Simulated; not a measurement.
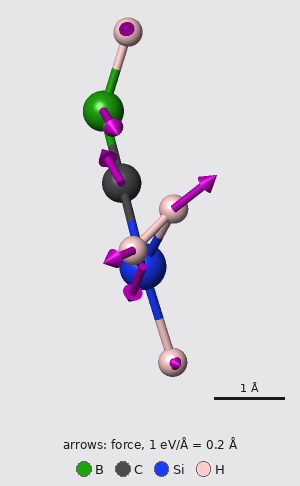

Starting geometry of CH₄BSi (multiplicity 2) with the computed forces as purple arrows. The picture is a ball-and-stick view, seen from a free direction.

Level of theory: UKS PBE-D4/def2-SVP. (force threshold 0.03 eV/Å; at most 250 steps)

Is this structure relaxed? If not, where do the atoms go?

It isn't relaxed: the largest force vector, on the Si atom, is 4.49 eV/Å. The final displacements have little in common with the starting forces (cosine between the two patterns 0.26). The energy falls by 83.6 kcal/mol in 10 geometry steps. Largest force component: 4 eV/Å at the start, 0.009 eV/Å at the end. An H atom moves most after the best rigid fit: 0.95 Å. By element the largest moves are H 0.95 Å, B 0.40 Å, Si 0.34 Å, C 0.33 Å. Near-neighbour distances that change, for instance: H–H 0.916 → 2.448 Å, C–Si 1.690 → 1.824 Å, H–Si 1.420 → 1.511 Å, B–C 1.457 → 1.382 Å. Bond angles that change, for instance: H–Si–H 36.8° → 108.4°, C–B–H 120.7° → 179.9°, H–Si–H 128.8° → 108.3°. Cost: 30 s on 2 threads of Arm Neoverse V1, on a shared host.
